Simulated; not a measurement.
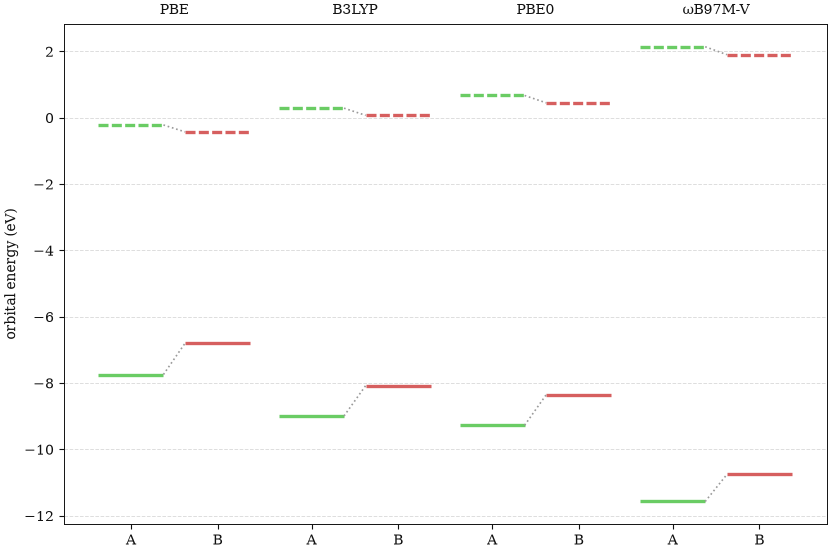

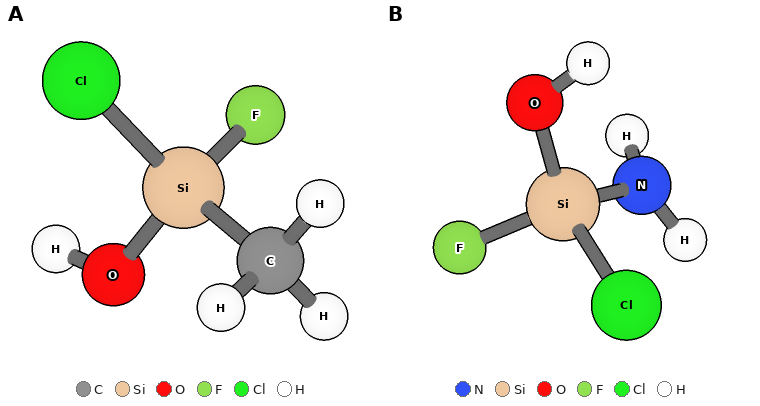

One change: A, CH₄ClFOSi (SMILES C[Si@](O)(F)Cl), becomes B, SiNH₃OClF (SMILES N[Si@@](O)(F)Cl). CH₃ on Si is replaced by NH₂. HOMO (solid) and LUMO (dashed) computed in def2-TZVPP at PBE0-D4/def2-TZVP geometries, both minima by their frequencies, gas phase. Empty levels above zero depend strongly on the basis.

### What does the change do to HOMO and LUMO?

PBE: the HOMO rises by 0.95 eV, the LUMO falls by 0.21 eV, and the separation goes from 7.52 to 6.37 eV. B3LYP: the HOMO rises by 0.92 eV, the LUMO falls by 0.22 eV, and the separation goes from 9.28 to 8.15 eV. PBE0: the HOMO rises by 0.93 eV, the LUMO falls by 0.22 eV, and the separation goes from 9.95 to 8.80 eV. ωB97M-V: the HOMO rises by 0.81 eV, the LUMO falls by 0.24 eV, and the separation goes from 13.71 to 12.66 eV.

### Do the functionals agree on the effect?

They agree on the direction for both levels; the HOMO shift lies between 0.81 and 0.95 eV and the LUMO shift between −0.24 and −0.21 eV, while the separations themselves differ by up to 6.3 eV between functionals.
